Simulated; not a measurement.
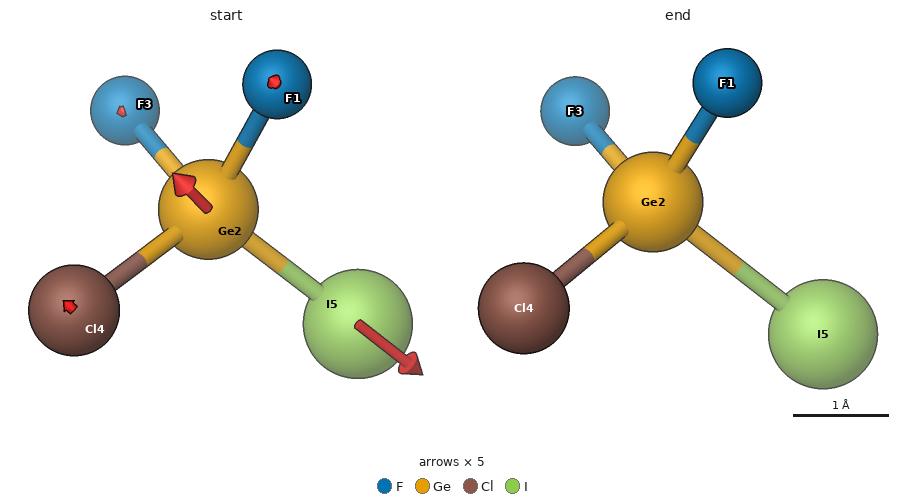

The structure of GeIClF₂ before (left) and after (right) a relaxation, at one scale. The red arrows give the displacements, 5 times their true length.

Style: ball-and-stick. Shown at a tilt.

The calculation used RKS wPBEh/def2-mTZVPP.

Input file:
```yaml
crystal:
  periodic: [false, false, false]
  atoms:
    - {symbol: F, position_ang: [1.349941, -0.925551, 0.612102]}
    - {symbol: Ge, position_ang: [-0.051777, 0.082535, 0.069580]}
    - {symbol: F, position_ang: [-0.888678, 0.182720, 1.637211]}
    - {symbol: Cl, position_ang: [-1.210568, -1.132235, -1.309320]}
    - {symbol: I, position_ang: [0.689762, 1.908599, -0.752315]}
basis:
  gaussian: {orbitals: def2-mTZVPP}
hamiltonian: {xc: {name: wPBEh}}
accuracy: high
scf: {lower_state_search: full}
relax: {f_tol: 0.001, max_steps: 3}
output: {forces: true}
```

Command:
```bash
dft run in.yaml --threads 4 --pin off --events-out ev --progress --plain --max-ram 10444MiB
```

Question: What changed between the two?

Answer: The relaxation stopped without meeting its thresholds, so the last structure isn't shown to be converged. The input was poor on purpose: steps. After 2 geometry steps the energy has fallen by 27.8 kcal/mol. The largest force component goes from 8.4 to 0.98 eV/Å. I5 moves most after the best rigid fit: 0.20 Å. Largest moves by element: I 0.20 Å, Ge 0.13 Å, Cl 0.03 Å, F 0.03 Å. Among the contacts that change: Ge2–I5 2.135 → 2.460 Å, F1–Ge2 1.810 → 1.762 Å, Ge2–Cl4 2.173 → 2.130 Å, Ge2–F3 1.780 → 1.748 Å. Bond angles that change, for instance: F3–Ge2–I5 117.0° → 112.4°, F1–Ge2–F3 97.6° → 101.4°, F1–Ge2–Cl4 107.0° → 110.6°. Cost: 12 s on 4 threads of AMD EPYC 9R45 96-Core, on a shared host.
